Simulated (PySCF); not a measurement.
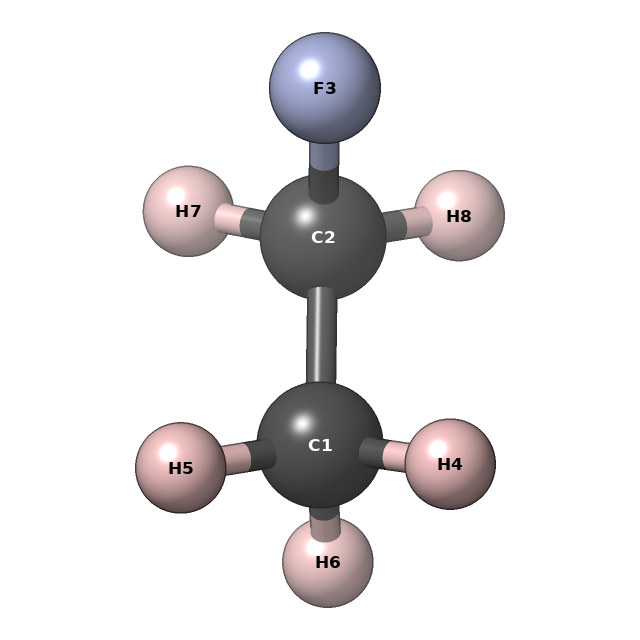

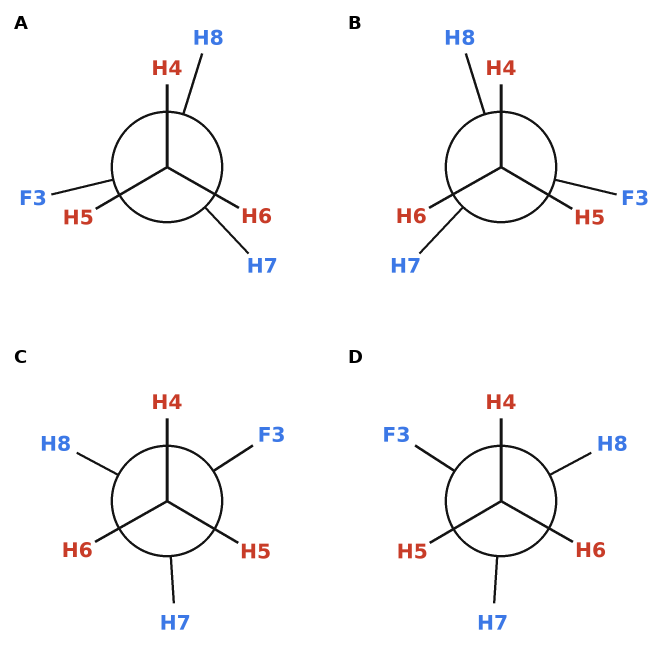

Depth is shown by fading: the farther an atom, the more it takes the colour of the background. Bonds that would overlap in a projection are set slightly apart. The computed structure is the end point of a PBE0-D3(BJ)/def2-TZVP optimisation. No frequency run is at hand to confirm it as a minimum.

Q: Which Newman projection shows the view along C1–C2, with C1 in front?

A: D. The torsion angle H4–C1–C2–F3 is −57°, synclinal (gauche).

Timing: the PBE0-D3(BJ)/def2-TZVP geometry optimisation behind this (8 atoms in its input) took 37 s of wall time on one thread of Arm Neoverse N1, with a peak memory of 0.53 GiB. The host was shared with other jobs, which can slow a run.
